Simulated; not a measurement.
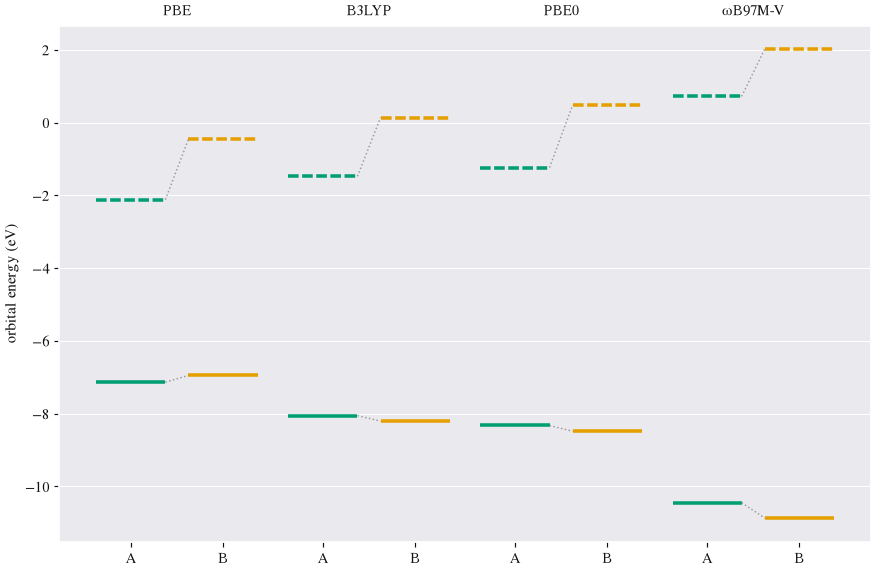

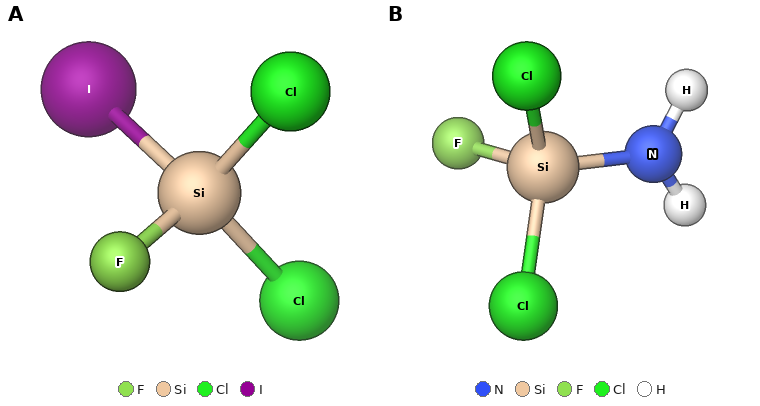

One change: A, SiICl₂F (SMILES F[Si](Cl)(Cl)I), becomes B, SiNH₂Cl₂F (SMILES N[Si](F)(Cl)Cl). I on Si is replaced by NH₂. HOMO (solid) and LUMO (dashed) computed in def2-TZVPP at PBE0-D4/def2-TZVP geometries, both minima by their frequencies, gas phase. Empty levels above zero depend strongly on the basis.

Q: What does the change do to HOMO and LUMO?

A: PBE: the HOMO rises by 0.18 eV, the LUMO rises by 1.66 eV, and the separation goes from 5.02 to 6.49 eV. B3LYP: the HOMO falls by 0.15 eV, the LUMO rises by 1.61 eV, and the separation goes from 6.57 to 8.34 eV. PBE0: the HOMO falls by 0.16 eV, the LUMO rises by 1.72 eV, and the separation goes from 7.09 to 8.96 eV. ωB97M-V: the HOMO falls by 0.42 eV, the LUMO rises by 1.30 eV, and the separation goes from 11.17 to 12.89 eV.

Q: Do the functionals agree on the effect?

A: Not on every direction; the HOMO shift lies between −0.42 and 0.18 eV and the LUMO shift between 1.30 and 1.72 eV, while the separations themselves differ by up to 6.4 eV between functionals.

Known limits of this run: core potentials past krypton; spin-orbit coupling is left out, and with I it can shift these values.
